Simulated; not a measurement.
**HPt3: one candidate structure**

Aim: relax HPt3 from this start, A15 type (Pm-3n, No. 223), and see where it ends.

Program: an electronic-structure code. Level of theory: DFT PBE, scalar-relativistic, plane waves, PAW. These are calculated values, not measurements.

## (1) The starting structure

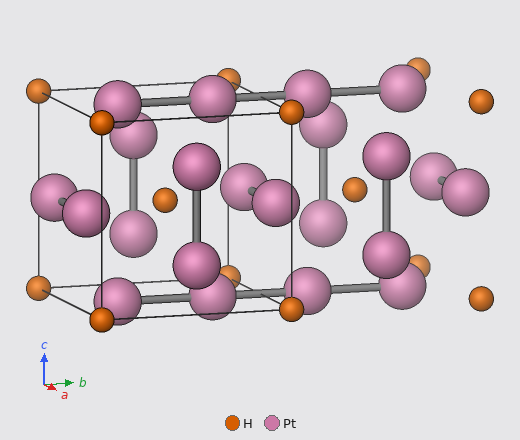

Start, viewed slightly off an axis; hydrogen orange, platinum pink. 1×2×1 cells are drawn. Atoms on the faces are drawn again on the opposite ones.

Structure file:

```
CELL_PARAMETERS angstrom
4.74977 0.00000 0.00000
0.00000 4.74977 0.00000
0.00000 0.00000 4.74977
ATOMIC_POSITIONS crystal
H 0.00000 0.00000 0.00000
H 0.50000 0.50000 0.50000
Pt 0.00000 0.50000 0.25000
Pt 0.00000 0.50000 0.75000
Pt 0.25000 0.00000 0.50000
Pt 0.75000 0.00000 0.50000
Pt 0.50000 0.75000 0.00000
Pt 0.50000 0.25000 0.00000
```

## (2) Probe: one point at the start

input.yaml

```yaml
crystal:
  lattice:
    - [4.7497710196, 0.0, 0.0]
    - [0.0, 4.7497710196, 0.0]
    - [0.0, 0.0, 4.7497710196]
  atoms:
    - { symbol: H, position: [0.0, 0.0, 0.0] }
    - { symbol: H, position: [0.5, 0.5, 0.5] }
    - { symbol: Pt, position: [0.0, 0.5, 0.25] }
    - { symbol: Pt, position: [0.0, 0.5, 0.75] }
    - { symbol: Pt, position: [0.25, 0.0, 0.5] }
    - { symbol: Pt, position: [0.75, 0.0, 0.5] }
    - { symbol: Pt, position: [0.5, 0.75, 0.0] }
    - { symbol: Pt, position: [0.5, 0.25, 0.0] }
basis:
  ecutwfc: 420
kpoints:
  mp_grid: { grid: [4, 4, 4] }
hamiltonian:
  xc: pbe
scf:
  occupations: { method: gaussian, width: 0.1 }
  lower_state_search: "off"
output:
  forces: true
  stress: true
  eigenvalues: true
```

Run with:

```console
$ dft run input.yaml --threads 1 --pin off --max-ram 2560MiB --backend cpu --events-out ev --progress --plain --runs-dir out
```

Log (excerpt; [...] marks lines left out):

```text
Warning: RAYON_NUM_THREADS=1 ignored (pool sized by the plan → 1); use --threads N
[...]
Pseudopotentials: kind: paw
Pseudopotential: H, paw, valence charge 1, recommended cutoff 420 eV (normal), H.paw
Pseudopotential: Pt, paw, valence charge 18, recommended cutoff 420 eV (normal), Pt.paw
Functional definition: PBE
[...]
Crystal: 8 atoms, lattice volume = 107.156 Å³
Basis set: ecut = 420 eV, 2103 PW (Γ), exchange–correlation on 64×64×64 points (8 copies of the dense FFT grid, shifted against one another)
Bands: 66, of which v1, the nominal top of the filled ones, is band 55 counted from 1 (54 counted from 0)
Symmetry: 48 space group operations
Space group: Pm-3n (ITA 223), of the structure as read, at distance tolerance 4.7e-5 Å
[...]
Entropy (-TS):   -0.061635 eV (-7.704 meV/atom)
Fermi energy:    19.561261 eV
[...]
--- Forces (eV/Å), atoms counted from 1 ---
  atom   1  H      0.00000000     0.00000000     0.00000000
  atom   2  H      0.00000000     0.00000000     0.00000000
  atom   3  Pt     0.00000000     0.00000000     0.00000000
  atom   4  Pt     0.00000000     0.00000000     0.00000000
  atom   5  Pt    -0.00000000     0.00000000     0.00000000
  atom   6  Pt     0.00000000    -0.00000000     0.00000000
  atom   7  Pt    -0.00000000     0.00000000     0.00000000
  atom   8  Pt     0.00000000     0.00000000     0.00000000
[...]
--- Stress (GPa, compression-positive) ---
       20.664785       0.000000       0.000000
        0.000000      20.664785       0.000000
        0.000000       0.000000      20.664785
  P = ⅓ Tr σ = 20.6648 GPa (206.648 kbar)
--- Band table (eV; the first three rows and the last of 10) ---
[...]
```

Wall time 3.6 s (1 thread of Arm Neoverse V1, shared host); peak memory 0.35 GiB.

The probe gives pressure 20.7 GPa, largest force 0.00 eV/Å, gap on this mesh none (metal). Stress or forces are large, so a loose relaxation on a coarse mesh comes first.

[end of part 1 of 4]
